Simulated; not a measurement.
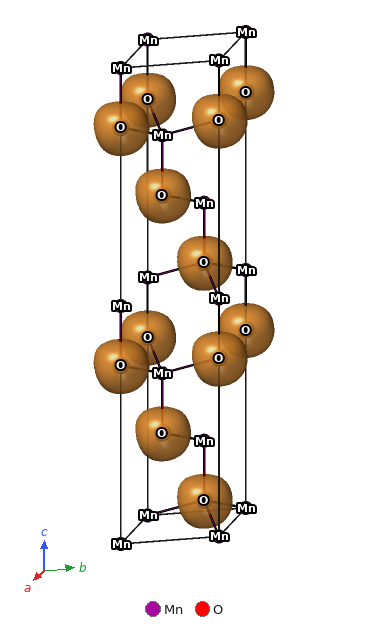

Figure 1: MnO. Isosurface of the ELF at 0.6 (orange), seen at an oblique angle. Core shells and regions of very low density are left out. Sticks mark near contacts.

Space group F-43m; a generated structure, not necessarily the stable one; built by placing these elements on a known structure type; computed pressure about −6 GPa in this cell; spin-polarised.

All numbers below come from an electronic-structure code Kohn-Sham DFT of a periodic cell, PBEsol, DFT+U, built-in PAW.

In a PAW calculation such maps are meaningful between the atoms, not at the nuclei.

### Identify the bonds, lone pairs and shells in this picture.

The ELF exceeds this value in six regions wrapped around O (the valence shell of each), counted in one cell of 12 atoms. Any copies at cell faces, edges or corners count once. Profiles from the grid: Mn–O (2.11 Å): the ELF peaks at about 0.85 in the valence shell of O, 0.6 Å from its nucleus, and is about 0.15 at the midpoint (no shared electron pair shows on this line).

### Metal or insulator at this level of theory?

It is gapped, with a Kohn–Sham gap of 0.51 eV on the k-point mesh, an upper bound to the gap of this method.

### How are the moments arranged in this solution?

Antiferromagnetic in this solution, which needn't be the ground state, with some nearest magnetic neighbours parallel and some opposed; site moments Mn: +4.1 μB (×3) and −4.1 μB (×3) in one cell of 12 atoms.

Time and hardware: the PBEsol+U single point behind this (4 atoms in its input) took 27 s of wall time on 2 threads of Intel Xeon at 2.7 GHz, with a peak memory of 0.52 GiB. The command was `dft run input.yaml --threads 2 --pin off --max-ram 5632MiB --backend cpu --events-out ev --progress --plain --runs-dir out`. The host was shared, so the time is rough. The program was a development build.
